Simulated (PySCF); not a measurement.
**C₅H₅ClFSe (SMILES C[C@H]1C=C(Cl)[Se][C]1F) (doublet): density, localisation and related maps**

Input

```
{"job": {"kind": "epr", "basis": "pcH-1"}, "charge": 0, "multiplicity": 2}
C     -1.462703    -0.392840    -0.417649
C     -0.392011     0.168881     0.538433
C      0.809154    -0.719030     0.577111
C      1.892078    -0.285404    -0.063780
Cl     3.365239    -1.129652    -0.227826
Se     1.723298     1.439205    -0.871531
C      0.110924     1.516529     0.105484
F     -0.816333     2.402449    -0.314617
H     -2.314847     0.280850    -0.453783
H     -1.046537    -0.488131    -1.418469
H     -1.793527    -1.370057    -0.076051
H     -0.841469     0.253627     1.535425
H      0.762347    -1.675941     1.069526
```

Command:

```sh
OMP_NUM_THREADS=1 python probes_run.py task.json out
```

Geometry: GFN2-xTB.

Theory: UKS B3LYP, def2-TZVP-core on Se, pcH-1 on C Cl F H, non-relativistic, mean-field spin-orbit, GIAO (PySCF).

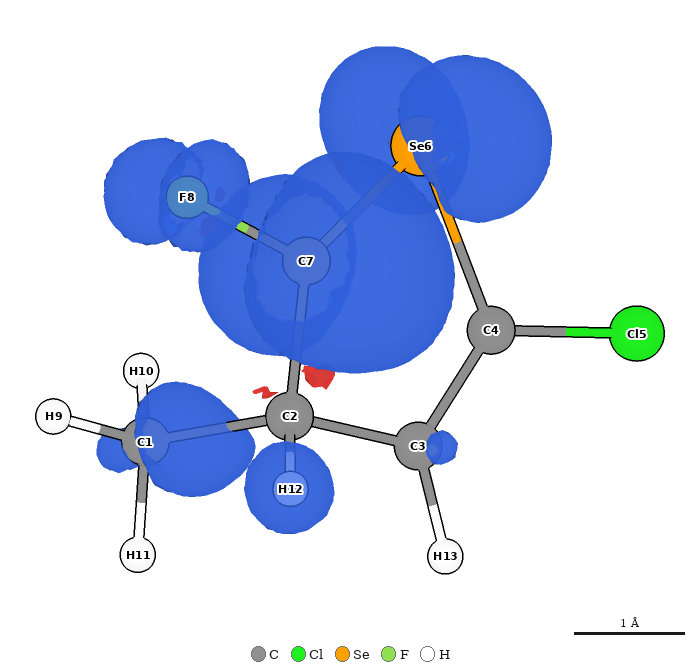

Figure 1. Isosurfaces of the spin density at +0.02 (blue) and −0.02 e/Å³ (red), seen at a tilt.

Question: Which atoms carry the spin?

Answer: The unpaired spin (1 electron) lies mostly on C7 (about 0.6), Se6 (about 0.2) and F8 (about 0.1), in electrons by Hirshfeld's partition.

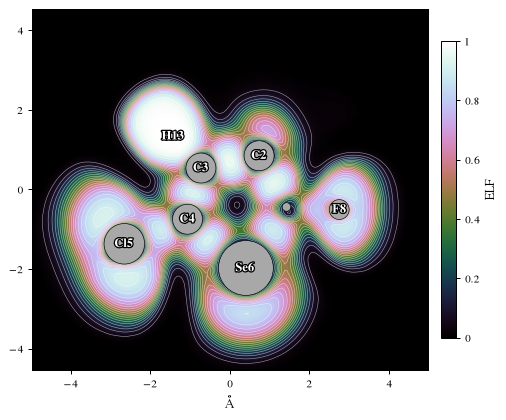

Figure 2. Electron localisation function on the plane of atoms C2, C3 and H13. Grey discs cover the atomic cores.

Question: Interpret the plot.

Answer: The plane passes through C, Cl, Se, F and H nuclei.
C–C (1.33 Å): the ELF peaks at about 0.90 between the atoms; a multiple bond.
C–Cl (1.71 Å): the ELF peaks at about 0.90 between the atoms, as expected for a covalent bond.
C–Se (1.91 Å): the ELF peaks at about 0.90 between the atoms, as expected for a shared electron pair.
C–H (1.08 Å): the ELF climbs to about 1 towards the hydrogen, as it does in any bond to H (an ordinary covalent bond to hydrogen).
C–C (1.49 Å): the ELF peaks at about 0.95 between the atoms (a shared electron pair).
The ELF also peaks beside Se6, Cl5 and F8, away from the bonds: non-bonding electrons, paired or unpaired.

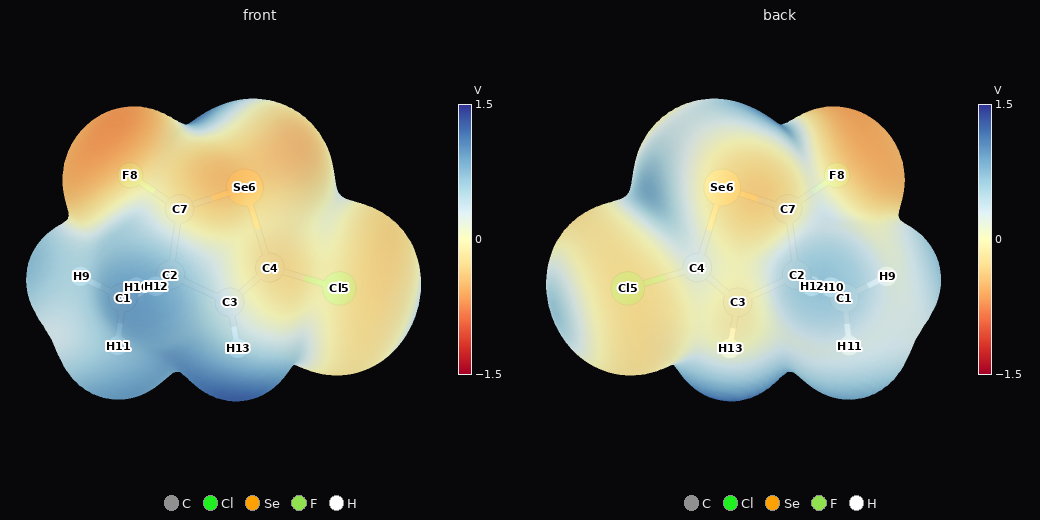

Figure 3. The molecular electrostatic potential painted on the density surface at 0.002 e/bohr³, seen from the front and from behind; red is negative and blue positive.

Question: Describe the electrostatic potential map.

Answer: The most negative region (about −0.7 V) lies over F8, the most positive (about +1.2 V) over H13. Cl5 shows a σ-hole: about +0.7 V at the tip opposite its bond, against about −0.2 V on its flanks.

Cost: the PySCF run behind this (13 atoms in its input) took 5 min on one thread of Arm Neoverse V1, with a peak memory of 1.4 GiB. The host was shared with other jobs, which can slow a run.
